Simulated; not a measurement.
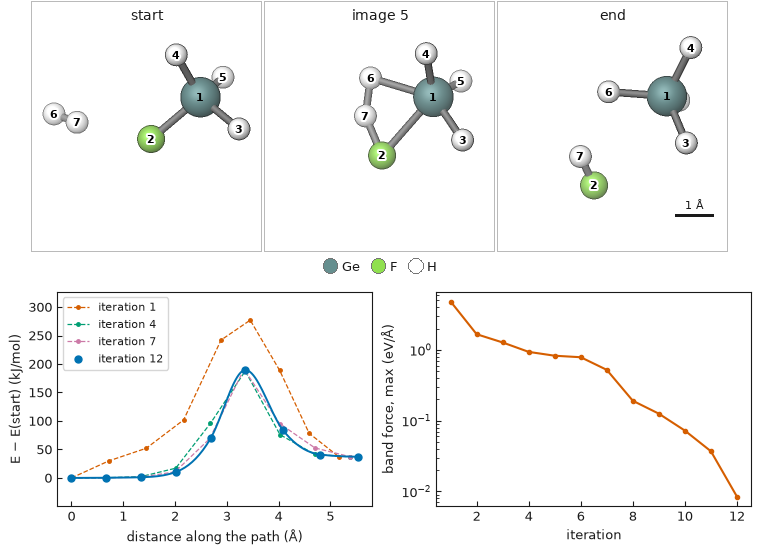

A search for the minimum-energy path of GeH5F, made up at the start of GeH$_{3}$F and H2 by the nudged elastic band. Images are numbered from 0 (start) to 8 (end). The plot follows the band through its iterations. Style: ball-and-stick. Shown from a free direction.

Level of theory: RKS B3LYP-D4/def2-SVP. Settings: 7 movable images; climbing image; force threshold 0.03 eV/Å; iteration limit 60; starting path through a guess of the saddle point.

Question: Did the band converge, and can the barrier be trusted?

Answer: The result is final at these settings. The band converged in 12 iterations. The largest component of the band force went from 4.8 to 0.0085 eV/Å. The climbing image converged on the top of the path. Its vibrational analysis gives one imaginary mode (1168i cm⁻¹), as a transition state must have. The first iteration put the highest image at 277.0 kJ/mol. The highest point, image 5, lies 189.5 kJ/mol above the start and 152.3 kJ/mol above the end; the end is at +37.1 kJ/mol relative to the start.

Limits of the set-up: the start holds two separate molecules, 2.3 Å apart at their closest, whose relative position is a soft coordinate.

Wall times: B3LYP-D4/def2-SVP vibrational analysis, 61 s; B3LYP-D4/def2-SVP path search (7 atoms), 2.8 min. They ran on 2 threads of Intel Xeon Platinum 8259CL (Skylake/Cascade Lake). This isn't a like-for-like benchmark. The hosts were shared with other jobs. The program was a development build.
